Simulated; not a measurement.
# Structure: In₂Se₃ quintuple layer bilayer

In₂Se₃ quintuple layer bilayer; a = 3.959 Å in the plane. The picture shows the structure after relaxing cell and atoms with r²SCAN with D4 dispersion.

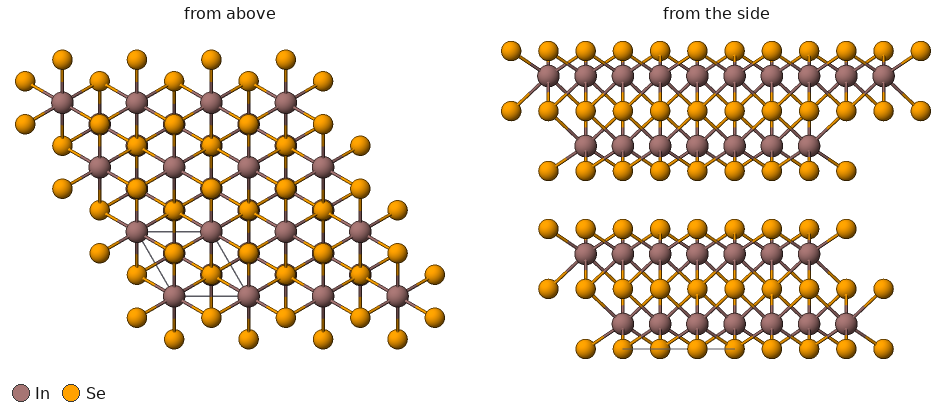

Two layers lie on one another. The gap between them, from the highest nuclei of one to the lowest of the next, measures 3.08 Å, and no bonds cross it. The closest atoms on its two sides are 3.84 Å apart. Each In has six Se neighbours, 2.64–2.95 Å away, at the corners of a distorted octahedron. Seen from above, the upper and lower neighbours of In show at different places, turned by about 60°, which tells the octahedron from a prism.

Run time: 6.4 min on 4 threads of Intel Xeon Platinum 8488C (Sapphire Rapids), shared host (cell relaxation, r2SCAN-D4, In2Se3, 10 atoms, k-mesh 12×12×1, cutoff 500 eV).
